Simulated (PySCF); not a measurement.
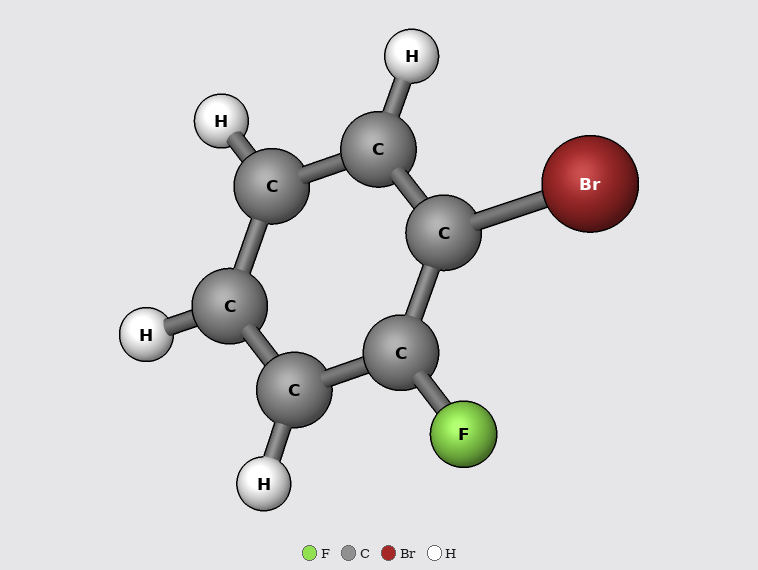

The computed structure is the end point of a GFN2-xTB optimisation. No frequency run is at hand to confirm it as a minimum. Properties computed with ωB97X-D/def2-SVPD, gas phase (PySCF 2.14.0). Excitations: vertical, linear response.

What is the mean static polarisability?

Answer. 89.3 bohr³.

Estimate the brightest of the 8 lowest singlets.

Answer. 6.91 eV.

What is the HOMO–LUMO gap?

Answer. 9.87 eV.

What is the lowest vertical singlet excitation?

Answer. 5.37 eV.

The geometry is semi-empirical. Around Br such bond lengths and angles can be off by a tenth of an ångström or more and by several degrees, and values that hang on the shape move with them.

Cost: the TDDFT wB97X-D/def2-SVPD run behind this (12 atoms in its input) took 64 s on one thread (processor not recorded).
